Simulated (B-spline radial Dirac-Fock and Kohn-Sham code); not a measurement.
Neutral Bk ([Rn] 5f8 7s2 7p1), which is not the ground configuration. Level of theory: the spherical Dirac–Fock density (average of configuration); calculated with a radial B-spline solver.

What should this plot look like? The X-ray form factor f against sin θ/λ.

f starts at 97, the number of electrons, falls to half near sin θ/λ = 0.70 Å⁻¹, and is 61.5 at sin θ/λ = 0.45 Å⁻¹ and 36.8 at sin θ/λ = 1.04 Å⁻¹. The initial fall is set by Σ⟨r²⟩ = 117 bohr².

The computed plot:

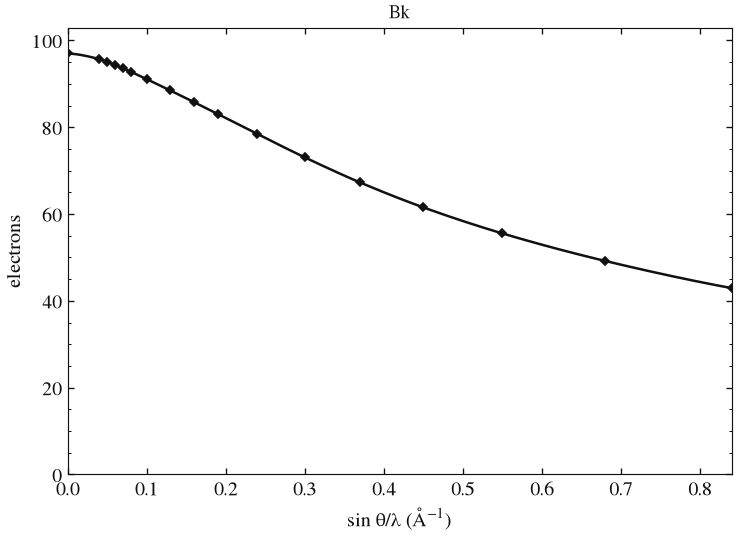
